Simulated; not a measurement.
# BrNO (nitrosyl bromide) at RPA@PBE/STO-3G

What is the energy change on altering one bond length of BrNO (nitrosyl bromide) at RPA@PBE/STO-3G? 

The calculation is run with an electronic-structure code.

### Step 1. Starting point

BrNO: 3 atoms, total charge 0, spin state singlet. As SMILES, `O=NBr`. The coordinates come from a PBE0-D4/def2-TZVP relaxation.

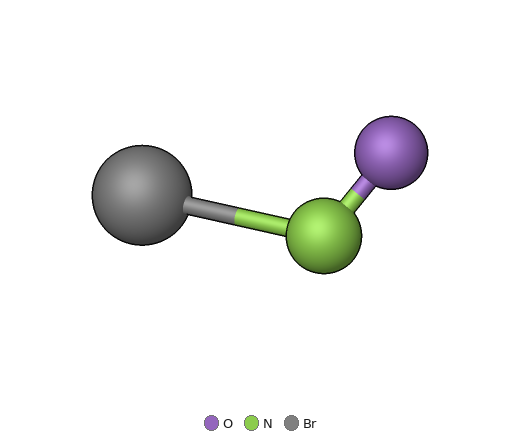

Viewed from a chosen angle; oxygen purple, nitrogen green, bromine grey.

### Step 2. A single-point energy at RPA@PBE/STO-3G

Contents of input.yaml:

```yaml
crystal:
  periodic: [false, false, false]
  atoms:
    - {symbol: O, position_ang: [0.941780, -0.646800, 0.448530]}
    - {symbol: "N", position_ang: [-0.044940, -0.636480, -0.092930]}
    - {symbol: Br, position_ang: [-0.896840, 1.283280, -0.355590]}
basis:
  gaussian:
    orbitals: STO-3G
hamiltonian:
  xc: {name: PBE}
correlation:
  method: rpa
  frozen_orbitals: {Br: 9, "N": 1, O: 1}
accuracy: high
```

The run is started by

```
$ dft run input.yaml --threads 1 --pin off --max-ram 3480MiB --events-out events.jsonl --progress --plain --runs-dir runs
```

Output:

```text
Warning: RAYON_NUM_THREADS=1 ignored (pool sized by the plan → 1); use --threads N
Functional definition: PBE
  name "PBE"
  parameter kappa = 0.804
  parameter beta = 0.06672455060314922
  exchange = pbe_x(kappa = kappa, mu = beta*pi^2/3)
  correlation = pbe_c(beta = beta)
394 factors; integrals over basis functions are off by at most 4.4e-8 eV
mean field evaluation 1: about -72748.4170 eV, gradient 2.1e1 eV
mean field evaluation 2: about -72748.3608 eV, gradient 2.2e1 eV
mean field evaluation 4: about -72749.7874 eV, gradient 1.8e1 eV
mean field evaluation 8: about -72750.9031 eV, gradient 1.1e1 eV
mean field evaluation 16: about -72751.6367 eV, gradient 2.8e-4 eV
mean field -72751.63670973 eV, -2673.5733362522 hartree, gradient 2.2e-8 eV, S^2 0.000000; 0 other end points of the search recorded, 0 dependent functions left out
11 core orbitals not correlated: weight in the atoms' cores, before any rotation towards them, 1.000 or more for the frozen orbitals, at most 0.000 for the correlated occupied ones
reference -72711.78224282 eV, -2672.1087116074 hartree; 14, 14 occupied and 3, 3 virtual orbitals, 394 factors
Total energy: -72719.24220288 eV, -2672.3828600831 hartree
```

It took 2 s on 1 thread of Intel Xeon Platinum 8375C at 2.90GHz (Ice Lake), shared host; peak memory 0.11 GiB.

### Step 3. The distorted shape, same level

Contents of run.yaml:

```yaml
crystal:
  periodic: [false, false, false]
  atoms:
    - {symbol: O, position_ang: [1.154751, -1.126730, 0.514194]}
    - {symbol: N, position_ang: [0.168031, -1.116410, -0.027266]}
    - {symbol: Br, position_ang: [-0.896840, 1.283280, -0.355590]}
basis:
  gaussian: {orbitals: STO-3G}
hamiltonian: {xc: {name: PBE}}
correlation: {method: rpa, frozen_orbitals: {Br: 9, "N": 1, O: 1}}
accuracy: high
```

The run is started by

```
$ dft run run.yaml --threads 1 --pin off --max-ram 3480MiB --events-out events.jsonl --progress --plain --runs-dir runs
```

Output (excerpt; [...] marks lines left out):

```text
Warning: RAYON_NUM_THREADS=1 ignored (pool sized by the plan → 1); use --threads N
[... 2 set-up lines as earlier in the session ...]
[...]
378 factors; integrals over basis functions are off by at most 6.8e-8 eV
[...]
mean field -72750.74187948 eV, -2673.5404518468 hartree, gradient 1.7e-8 eV, S^2 0.000000; 4 other end points of the search recorded, 0 dependent functions left out; unrestricted orbitals would lower it
unrestricted determinant -72713.15020412 eV, -2672.1589832579 hartree, S^2 1.0135
11 core orbitals not correlated: weight in the atoms' cores, before any rotation towards them, 1.000 or more for the frozen orbitals, at most 0.000 for the correlated occupied ones
reference -72709.64781217 eV, -2672.0302727279 hartree; 14, 14 occupied and 3, 3 virtual orbitals, 378 factors
Total energy: -72718.79386142 eV, -2672.3663838384 hartree
```

Wall time 6 s (1 thread of Intel Xeon Platinum 8375C at 2.90GHz (Ice Lake), shared host); peak memory 0.12 GiB.

### Step 4. Outcome

At RPA@PBE/STO-3G, 11 core orbitals frozen:

| quantity | value |
| --- | --- |
| first shape: total energy | -2672.38286 Eh |
| first shape: RPA correlation energy (valence) | -274.1 mEh |
| distorted shape: total energy | -2672.36638 Eh |
| distorted shape: RPA correlation energy (valence) | -336.1 mEh |
| energy change with the N2–Br3 bond stretched from 2.117 to 2.646 Å | 0.448 eV |

In words: One bond (distorted shape) is far stretched, which a spin-restricted single reference describes badly; a broken-symmetry solution may lie lower. With the N2–Br3 bond stretched from 2.117 to 2.646 Å the energy rises by 0.45 eV (10.3 kcal/mol). The first shape isn't relaxed at this level, so the change isn't measured from a minimum. The restricted solution (distorted shape) is unstable to spin breaking: an unrestricted one lies lower.
